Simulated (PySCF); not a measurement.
# MnO4 ([MnO4]2-): the cost of one run

Programs: PySCF 2.14.0, with routines of our own; each step states its level. All values are computed. Atoms count from 0.

## 1. The system as given

5 atoms, charge -2, states of the metal's open shell are computed; geometry from: model start, shaken.

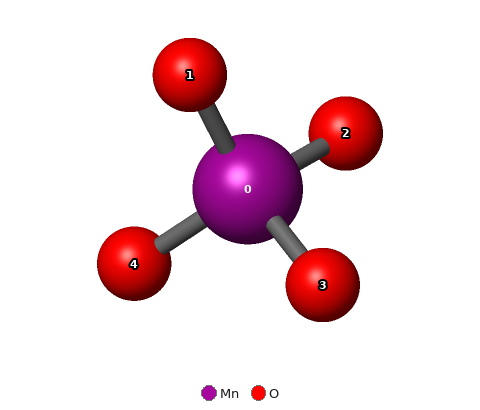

The starting geometry (manganese purple, oxygen red); sticks join atoms by distance alone.

## 2. Geometry optimisation at PBE0-D3(BJ)/def2-TZVP

The job: settings as JSON, then the geometry in Å.

```
{"job": {"xc": "PBE0", "basis": "def2-TZVP", "d3": "d3bj", "grid": 1, "maxiter": 45, "solvent": "water", "kind": "geom"}, "charge": -2, "metal": "Mn", "open_shell": "d1"}
Mn     0.000020     0.004480    -0.004110
O      0.919060     0.925600     0.917550
O     -0.931520    -0.912320     0.925040
O     -0.941730     0.939770    -0.927070
O      0.934000    -0.946380    -0.932860
```

Launch:

```sh
$ OMP_NUM_THREADS=1 python lf_run.py task.json out
```

The driver reads the jobs from task.json and runs them one after another.

**Question.** How long does this first job take on 1 thread of Arm Neoverse V1, shared host, and how much memory does it need?

About 2.9 min, with a peak of 0.91 GiB.
